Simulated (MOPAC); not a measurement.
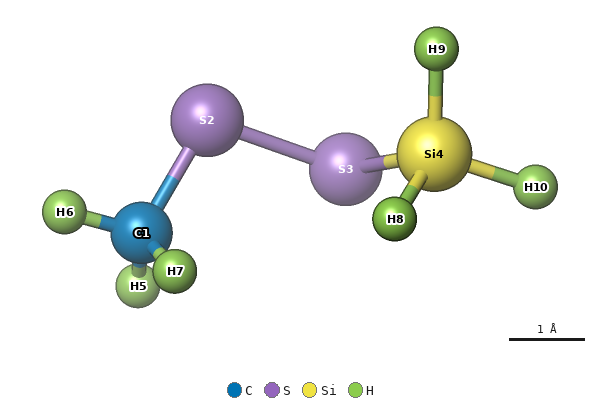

*The structure as given in the input (ball-and-stick view, seen at a tilt; atoms are numbered from 1 in the order of the input).*

Bond lengths as drawn: C–H 1.10 Å, C–S 1.79 Å, H–Si 1.48 Å, S–S 2.07 Å and S–Si 2.17 Å.

Frequency calculation, with input and output: CH6S2Si (part 1 of 3)

CH6S2Si, SMILES CSS[SiH3], computed with PM6-DH+, closed shell, dispersion DH+ (MOPAC 23.2.5).

The geometry was optimised with PM6-DH+.

**Input file (ch6s2si.mop)**
```
FORCE THERMO PM6-DH+ AUX(PRECISION=6) THREADS=1
CH6S2Si, PM6-DH+

C -0.858401 1 1.492373 1 -1.105441 1
S 0.352047 1 1.543114 1 0.218336 1
S 1.607638 1 -0.051152 1 -0.175527 1
Si 0.753903 1 -1.598235 1 1.091215 1
H -0.391683 1 1.534657 1 -2.098377 1
H -1.504926 1 2.376613 1 -1.000817 1
H -1.494942 1 0.600593 1 -1.061832 1
H -0.634661 1 -1.900697 1 0.681851 1
H 0.780001 1 -1.199178 1 2.514719 1
H 1.632487 1 -2.768403 1 0.861758 1
```

Launch command:
```bash
mopac ch6s2si.mop
```

**What the program printed**
```
MOPAC v23.2.5
PM6-DH+ CALCULATION RESULTS

 *  PM6-DH+    - CORRECT DISPERSION AND HYDROGEN BOND TERMS USING PM6-DH+
 *  FORCE      - FORCE CALCULATION SPECIFIED
 *  THREADS=1  - MULTI-THREADING NOT USED
 *  AUX        - OUTPUT AUXILIARY INFORMATION
 *  THERMO     - THERMODYNAMIC QUANTITIES TO BE CALCULATED
FORCE THERMO PM6-DH+ AUX(PRECISION=6) THREADS=1
 CH6S2Si, PM6-DH+

   ATOM   CHEMICAL          X               Y               Z
  NUMBER   SYMBOL      (ANGSTROMS)     (ANGSTROMS)     (ANGSTROMS)

     1       C         -0.85840100  *   1.49237300  *  -1.10544100  *
     2       S          0.35204700  *   1.54311400  *   0.21833600  *
     3       S          1.60763800  *  -0.05115200  *  -0.17552700  *
     4      Si          0.75390300  *  -1.59823500  *   1.09121500  *
     5       H         -0.39168300  *   1.53465700  *  -2.09837700  *
     6       H         -1.50492600  *   2.37661300  *  -1.00081700  *
     7       H         -1.49494200  *   0.60059300  *  -1.06183200  *
     8       H         -0.63466100  *  -1.90069700  *   0.68185100  *
     9       H          0.78000100  *  -1.19917800  *   2.51471900  *
    10       H          1.63248700  *  -2.76840300  *   0.86175800  *

          CARTESIAN COORDINATES

    NO.       ATOM           X           Y           Z

     1         C         -0.8584      1.4924     -1.1054
     2         S          0.3520      1.5431      0.2183
     3         S          1.6076     -0.0512     -0.1755
     4        Si          0.7539     -1.5982      1.0912
     5         H         -0.3917      1.5347     -2.0984
     6         H         -1.5049      2.3766     -1.0008
     7         H         -1.4949      0.6006     -1.0618
     8         H         -0.6347     -1.9007      0.6819
     9         H          0.7800     -1.1992      2.5147
    10         H          1.6325     -2.7684      0.8618

 "Third-Generation Hydrogen-Bonding Corrections for Semiempirical QM Methods and Force Fields"

           Empirical Formula: C H6 S2 Si  =    10 atoms

      MOLECULAR POINT GROUP   :   C1

      RHF CALCULATION, NO. OF DOUBLY OCCUPIED LEVELS = 13

          *********************************************
          *                                           *
          *                 WARNING                   *
          *                                           *
          *********************************************

          Dispersion parameters missing for Silicon

          *********************************************
          *                                           *
          *              END OF WARNING               *
          *                                           *
          *********************************************

          HEAT OF FORMATION =      -8.905500 KCALS/MOLE

          CARTESIAN COORDINATE DERIVATIVES

   NUMBER  ATOM         X            Y            Z

     1       C      0.000202     0.001586     0.000825
     2       S     -0.002861    -0.005057    -0.005012
     3       S      0.000697    -0.001571    -0.000716
     4      Si      0.000625    -0.001990    -0.000690
     5       H      0.001272     0.001979     0.005654
     6       H     -0.000204    -0.001447    -0.000190
     7       H     -0.002705     0.003754    -0.001140
     8       H     -0.000229    -0.003438    -0.000439
     9       H      0.007481     0.007136     0.004049
    10       H     -0.004282    -0.000953    -0.002339

 DIPOLE           X         Y         Z       TOTAL
 POINT-CHG.    -0.916    -0.046    -3.247     3.374
 HYBRID        -0.567    -0.086     1.461     1.570
 SUM           -1.484    -0.132    -1.785     2.325

          GRADIENT NORM =   0.01711

          MOLECULAR WEIGHT =  110.26

          ROTATIONAL CONSTANTS IN CM(-1)

          A =    0.21075517   B =    0.06121463   C =    0.05633168

           PRINCIPAL MOMENTS OF INERTIA IN UNITS OF 10**(-40)*GRAM-CM**2

          A =      132.8212   B =      457.2886   C =      496.9274

          ORIENTATION OF MOLECULE IN FORCE CALCULATION

    NO.       ATOM         X         Y         Z

     1          C      -1.9229   -1.2534    0.6103
     2          S      -0.1284   -1.2534    0.6103
     3          S       0.3829    0.7496    0.6103
     4         Si       0.6978    1.1163   -1.5094
     5          H      -2.3393   -0.6929    1.4576
     6          H      -2.2568   -2.2978    0.7024
     7          H      -2.3453   -0.8433   -0.3148
     8          H      -0.5494    0.8855   -2.2700
     9          H       1.7768    0.2597   -2.0463
    10          H       1.0881    2.5440   -1.5675

    FIRST DERIVATIVES WILL BE USED IN THE CALCULATION OF SECOND DERIVATIVES

          ESTIMATED TIME TO COMPLETE CALCULATION =        0.00 SECONDS

    FOR POINT-GROUP C1   THERE ARE   1 UNIQUE SYMMETRY FUNCTIONS.

 STEP:   1 TIME =     0.01 SECS, INTEGRAL =      0.01 TIME LEFT: 172799.99
 STEP:   2 TIME =     0.01 SECS, INTEGRAL =      0.02 TIME LEFT: 172799.98
 STEP:   3 TIME =     0.01 SECS, INTEGRAL =      0.02 TIME LEFT: 172799.98
 STEP:   4 TIME =     0.01 SECS, INTEGRAL =      0.03 TIME LEFT: 172799.97
 STEP:   5 TIME =     0.01 SECS, INTEGRAL =      0.04 TIME LEFT: 172799.96
 STEP:   6 TIME =     0.01 SECS, INTEGRAL =      0.05 TIME LEFT: 172799.95
 STEP:   7 TIME =     0.02 SECS, INTEGRAL =      0.06 TIME LEFT: 172799.94
 STEP:   8 TIME =     0.01 SECS, INTEGRAL =      0.07 TIME LEFT: 172799.93
 STEP:   9 TIME =     0.01 SECS, INTEGRAL =      0.08 TIME LEFT: 172799.92
 STEP:  10 TIME =     0.01 SECS, INTEGRAL =      0.09 TIME LEFT: 172799.91
 STEP:  11 TIME =     0.01 SECS, INTEGRAL =      0.09 TIME LEFT: 172799.91
 STEP:  12 TIME =     0.01 SECS, INTEGRAL =      0.10 TIME LEFT: 172799.90
 STEP:  13 TIME =     0.01 SECS, INTEGRAL =      0.11 TIME LEFT: 172799.89
 STEP:  14 TIME =     0.01 SECS, INTEGRAL =      0.12 TIME LEFT: 172799.88
 STEP:  15 TIME =     0.01 SECS, INTEGRAL =      0.12 TIME LEFT: 172799.88
 STEP:  16 TIME =     0.00 SECS, INTEGRAL =      0.12 TIME LEFT: 172799.88
 STEP:  17 TIME =     0.01 SECS, INTEGRAL =      0.13 TIME LEFT: 172799.87
 STEP:  18 TIME =     0.01 SECS, INTEGRAL =      0.14 TIME LEFT: 172799.86
 STEP:  19 TIME =     0.01 SECS, INTEGRAL =      0.15 TIME LEFT: 172799.85
 STEP:  20 TIME =     0.01 SECS, INTEGRAL =      0.16 TIME LEFT: 172799.84
 STEP:  21 TIME =     0.01 SECS, INTEGRAL =      0.16 TIME LEFT: 172799.84
 STEP:  22 TIME =     0.01 SECS, INTEGRAL =      0.17 TIME LEFT: 172799.83
 STEP:  23 TIME =     0.01 SECS, INTEGRAL =      0.18 TIME LEFT: 172799.82
 STEP:  24 TIME =     0.01 SECS, INTEGRAL =      0.19 TIME LEFT: 172799.81
 STEP:  25 TIME =     0.01 SECS, INTEGRAL =      0.20 TIME LEFT: 172799.80
 STEP:  26 TIME =     0.01 SECS, INTEGRAL =      0.20 TIME LEFT: 172799.80
 STEP:  27 TIME =     0.01 SECS, INTEGRAL =      0.21 TIME LEFT: 172799.79
 STEP:  28 TIME =     0.01 SECS, INTEGRAL =      0.22 TIME LEFT: 172799.78
 STEP:  29 TIME =     0.01 SECS, INTEGRAL =      0.23 TIME LEFT: 172799.77
 STEP:  30 TIME =     0.01 SECS, INTEGRAL =      0.23 TIME LEFT: 172799.77

(To convert to Hartree/Bohr^2, multiply by (10^(-21) x N x a0^2)/(4.184 x 627.51) =  0.0642)

           FORCE MATRIX IN MILLIDYNES/ANGSTROM

                  C  1       S  2       S  3      Si  4       H  5       H  6
 ------------------------------------------------------------------------------
     C    1   9.508856
     S    2   2.336477   5.006604
     S    3   0.304704   2.714303   3.731875
    Si    4   0.089187   0.181712   1.976737   6.956899
     H    5   3.500607   0.593818   0.015004   0.017642   4.166333
     H    6   3.469408   0.556087   0.045751   0.015976   0.429445   4.151041
     H    7   3.510243   0.587894   0.026163   0.029507   0.431578   0.429760
     H    8   0.013572   0.014268   0.146112   2.529938   0.003704   0.002752
     H    9   0.011185   0.014237   0.141702   2.528054   0.002092   0.002531
     H   10   0.018786   0.029958   0.111922   2.519636   0.002714   0.002555

                  H  7       H  8       H  9       H 10
 ------------------------------------------------------
     H    7   4.176056
     H    8   0.003736   2.580117
     H    9   0.004450   0.187683   2.577325
     H   10   0.004873   0.180185   0.181150   2.572614

          HEAT OF FORMATION =      -8.905500 KCALS/MOLE

          ZERO POINT ENERGY      37.206 KCAL/MOL

           NORMAL COORDINATE ANALYSIS (Total motion = 1 Angstrom)

   Root No.       1         2         3         4         5         6         7         8

                 1 A       2 A       3 A       4 A       5 A       6 A       7 A       8 A

                  50.9      74.0      91.8     107.1     198.3     461.5     525.7     531.2

           1   -0.0043   -0.0126    0.0048    0.0044    0.0442   -0.0123   -0.0002    0.0088
           2   -0.0229   -0.0161    0.0067   -0.0234    0.1183   -0.0055   -0.0004    0.0067
           3    0.1102    0.0293    0.0040    0.0011   -0.0050    0.0008   -0.0006   -0.0011
           4   -0.0046   -0.0126    0.0051    0.0040    0.0459   -0.0061   -0.0009    0.0077
           5    0.0004   -0.0218    0.0064    0.0050   -0.0445   -0.0456   -0.0024    0.0412
           6   -0.0517    0.0384   -0.0360    0.0002    0.0032    0.0035    0.0007   -0.0023
           7   -0.0411   -0.0067   -0.0008   -0.0101   -0.0619   -0.0067    0.0172   -0.0106
           8    0.0115   -0.0268    0.0100    0.0083   -0.0139    0.0140   -0.0029   -0.0374
           9   -0.0071   -0.0370    0.0198   -0.0005   -0.0071    0.0953   -0.0099    0.0467
          10    0.0471    0.0252   -0.0066    0.0035   -0.0057    0.0210   -0.0290   -0.0073
          11   -0.0005    0.0557   -0.0195   -0.0014   -0.0022    0.0431    0.0120   -0.0151
          12    0.0038   -0.0166    0.0137   -0.0002    0.0063   -0.0991    0.0092   -0.0493
          13    0.0668   -0.0185    0.0173   -0.0048    0.1052    0.0084   -0.0032   -0.0053
          14   -0.0914    0.1228    0.2238   -0.0290    0.1641    0.0129   -0.0042   -0.0065
          15    0.1906   -0.0654   -0.1331    0.0002   -0.0034   -0.0009    0.0003   -0.0000
          16    0.0171   -0.0169    0.0049    0.0225   -0.0839   -0.0515    0.0023    0.0433
          17   -0.0340    0.0002    0.0315   -0.0291    0.1609    0.0089   -0.0020   -0.0043
          18    0.0618    0.1993    0.2842    0.0036   -0.0153    0.0017   -0.0027    0.0023
          19   -0.0936   -0.0022   -0.0077   -0.0031    0.0950    0.0082   -0.0018   -0.0043
          20    0.0426   -0.1656   -0.2307   -0.0329    0.1785    0.0126   -0.0027   -0.0074
          21    0.1799   -0.0415   -0.0953    0.0004   -0.0027   -0.0002   -0.0005    0.0002
          22    0.0870    0.0407   -0.0090   -0.0656    0.0068   -0.0306    0.1664    0.0989
          23   -0.0280    0.0881   -0.0343    0.2684    0.0496   -0.0818    0.0305    0.1369
          24   -0.0529   -0.0513    0.0220    0.0315   -0.0294    0.0160   -0.3109   -0.2663
          25    0.0885    0.0346   -0.0062   -0.1856   -0.0215   -0.0178    0.0486    0.0665
          26    0.0147    0.0810   -0.0277   -0.2048   -0.0318   -0.1017   -0.1620    0.0954
          27    0.0626   -0.0377    0.0274   -0.0563    0.0214    0.0430    0.4327   -0.0784
          28    0.0261    0.0242   -0.0077    0.2820    0.0386    0.0513    0.0799   -0.0095
          29    0.0055    0.0598   -0.0207   -0.0765   -0.0129    0.0167   -0.0222    0.0050
          30    0.0098    0.0659   -0.0188    0.0253    0.0379   -0.4471   -0.0762    0.3179

   Root No.       9        10        11        12        13        14        15        16

                 9 A      10 A      11 A      12 A      13 A      14 A      15 A      16 A

                 553.9     757.8     881.6     884.6     900.3     917.7     920.1    1219.3

           1   -0.0241    0.2617    0.0058   -0.0027    0.0038    0.0096    0.0183    0.0021
           2   -0.0133    0.0222   -0.0041    0.0019   -0.0061   -0.0396   -0.0529   -0.0016
           3   -0.0009   -0.0034   -0.0008    0.0004   -0.0076   -0.0457    0.0430   -0.0406
           4   -0.0101   -0.1144   -0.0028    0.0017   -0.0017   -0.0042   -0.0075    0.0006
           5   -0.0734   -0.0137    0.0006   -0.0005    0.0012    0.0106    0.0147   -0.0001
           6    0.0004    0.0007   -0.0003    0.0002    0.0019    0.0090   -0.0086   -0.0006
           7    0.0257    0.0008    0.0004    0.0004    0.0002    0.0010    0.0013    0.0000
           8    0.0865    0.0085    0.0004   -0.0004    0.0003   -0.0017   -0.0025   -0.0000
           9    0.0064    0.0025    0.0001    0.0001   -0.0009   -0.0000   -0.0003   -0.0003
          10   -0.0082   -0.0007   -0.0023   -0.0225   -0.0040    0.0001   -0.0004   -0.0000
          11   -0.0181   -0.0009    0.0134    0.0013   -0.0167    0.0017   -0.0009    0.0001
          12   -0.0094    0.0003   -0.0250    0.0091   -0.0125    0.0035    0.0015    0.0001
          13    0.0098    0.1203    0.0222   -0.0100    0.0574    0.3555   -0.0456   -0.1420
          14    0.0141   -0.0436    0.0076   -0.0036    0.0113    0.0687    0.0829   -0.2393
          15   -0.0018   -0.0027    0.0008   -0.0004    0.0123    0.0820   -0.0800    0.0688
          16   -0.0890    0.2637   -0.0175    0.0044   -0.0290   -0.2093   -0.3349   -0.0189
          17    0.0094   -0.0132    0.0054   -0.0013    0.0085    0.0560    0.0718    0.0443
          18   -0.0005    0.0058    0.0016   -0.0020    0.0147    0.0841   -0.0778    0.4171
          19    0.0049    0.1114    0.0127   -0.0036   -0.0244   -0.1580    0.3640    0.1181
          20    0.0137   -0.0428    0.0080   -0.0039    0.0112    0.0615    0.0924    0.2173
          21   -0.0023    0.0137    0.0013   -0.0014    0.0150    0.0860   -0.0778    0.0248
          22    0.0692    0.0194   -0.0951    0.0561   -0.1803    0.0307    0.0059    0.0004
          23    0.1117    0.0088   -0.2575   -0.1670    0.2928   -0.0306    0.0115   -0.0010
          24   -0.1698   -0.0359    0.2086   -0.0591    0.1867   -0.0372   -0.0125   -0.0004
          25    0.0426   -0.0030    0.0110    0.1298    0.2731   -0.0352    0.0027   -0.0007
          26    0.0958    0.0193   -0.1109    0.2662    0.1876   -0.0156    0.0096   -0.0005
          27   -0.0840   -0.0369    0.1909   -0.1158    0.2235   -0.0401   -0.0081   -0.0003
          28   -0.0210    0.0026    0.1363    0.4179    0.0164   -0.0009   -0.0008    0.0003
          29    0.0035   -0.0023   -0.0097   -0.1240   -0.0183    0.0005   -0.0017   -0.0001
          30    0.3147   -0.0159    0.3094   -0.0906   -0.0427   -0.0119   -0.0166   -0.0007

   Root No.      17        18        19        20        21        22        23        24

                17 A      18 A      19 A      20 A      21 A      22 A      23 A      24 A

                1232.7    1277.9    2086.1    2116.5    2116.9    2673.9    2678.4    2768.1
```

Cost: the MOPAC run behind this (10 atoms in its input) needed 0.28 s on one thread of Intel Xeon 6975P-C (Granite Rapids). The host was shared with other jobs.
